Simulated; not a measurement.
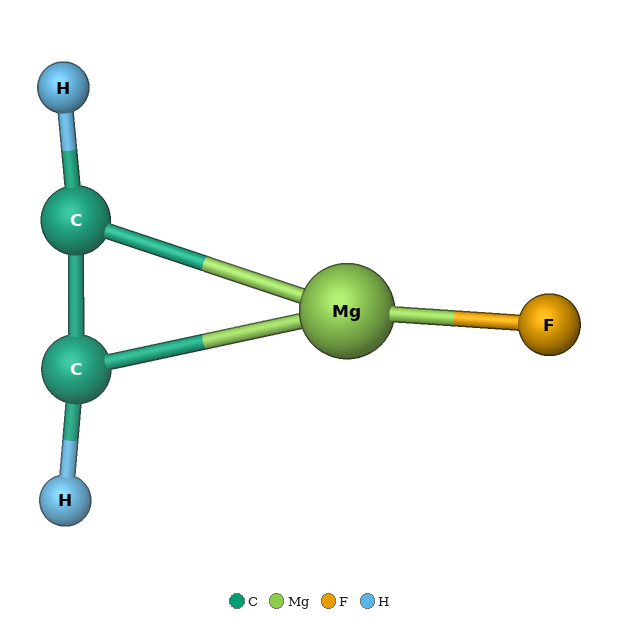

Charge +1, singlet. Computed geometry: PBE0-D4/def2-TZVP optimisation. No frequency run is at hand to confirm it as a minimum. Properties computed with RKS PBE0-D4/def2-TZVPP.

Computed properties:

The species is C₂H₂FMg⁺.
- HOMO energy (Kohn–Sham orbital): −14.52 eV
- LUMO energy (Kohn–Sham orbital): −7.70 eV
- HOMO–LUMO gap: 6.82 eV

Timing: the PBE0-D4/def2-TZVPP run behind this (6 atoms in its input) took 2 s of wall time on 2 threads of Arm Neoverse V2. The host was shared, so the time is rough. The program was a development build.
